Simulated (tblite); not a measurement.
## Frequency calculation of SiH₄O

System: SiH₄O, SMILES O[SiH3].
Method: GFN2-xTB harmonic vibrations, gas phase (tblite 0.8.0).

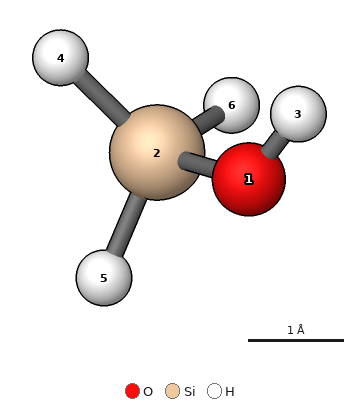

Fig. 1: The input geometry (ball-and-stick view, seen at a tilt; atoms are numbered from 1 in the order of the input). Bond lengths as drawn: H–O 0.95 Å, H–Si 1.45 to 1.46 Å and O–Si 1.63 Å.

The input:
```
{"job": {"kind": "ir", "xc": "GFN2-xTB", "basis": "xTB"}, "charge": 0, "multiplicity": 1}
O      1.073821    -0.475132    -0.349095
Si    -0.424020     0.047714     0.002974
H      1.851800    -0.093592     0.046738
H     -0.694750    -0.114958     1.432927
H     -1.235713    -0.823022    -0.830645
H     -0.564894     1.462970    -0.346049
```

The first line tells a small driver script what to run in tblite; the rest is the geometry in Å.

Machine: 1 CPU thread, shared host.

Command:
```bash
OMP_NUM_THREADS=1 python <driver script> task.json out
```

What the program printed:
```
mode    cm-1     km/mol
  1     276.2    104.87
  2     589.9     52.32
  3     610.0    102.25
  4     768.8    216.37
  5     789.1    200.26
  6     807.7    209.11
  7     836.0    320.20
  8     897.3    189.38
  9    2234.4    462.01
 10    2263.1    226.81
 11    2351.0    248.60
 12    3681.3     10.78
ZPE 96.328  H(298)-E 109.237  G(298)-E 32.458 kJ/mol  S 257.52 J/(mol K)
```

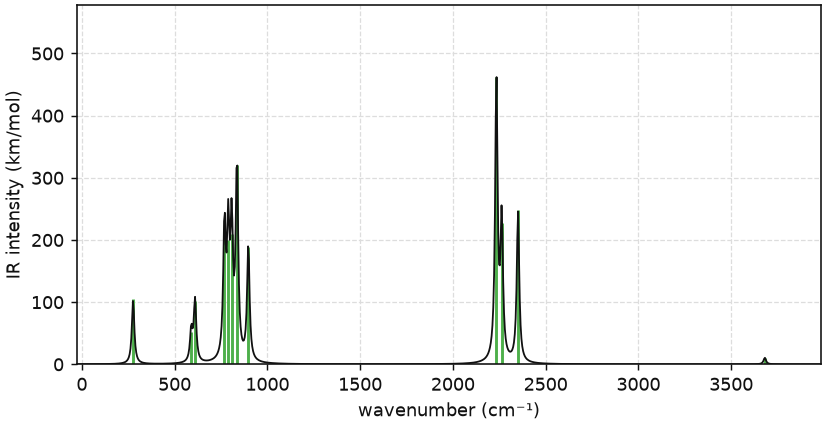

Fig. 2: Harmonic infrared spectrum, unscaled: sticks (degenerate modes added up, dark ones marked on the axis) with a Lorentzian envelope of 16 cm⁻¹ full width, scaled to the tallest stick. 12 modes from 276 to 3681 cm⁻¹, none imaginary. The strongest line is at 2234 cm⁻¹ (462 km/mol). All modes, in cm⁻¹ (km/mol): 276 (105), 590 (52), 610 (102), 769 (216), 789 (200), 808 (209), 836 (320), 897 (189), 2234 (462), 2263 (227), 2351 (249), 3681 (10.8).

Results in brief:

| quantity | value |
| --- | --- |
| outcome | converged |
| total energy | −214.5046 eV |
| zero-point energy | 23.0230 kcal/mol |
| peak memory | 0.19 GiB |

Timing: the GFN2-xTB harmonic vibrations run behind this (6 atoms in its input) took 0.09 s (wall time) on one thread of Arm Neoverse V1. The machine was shared with other jobs.
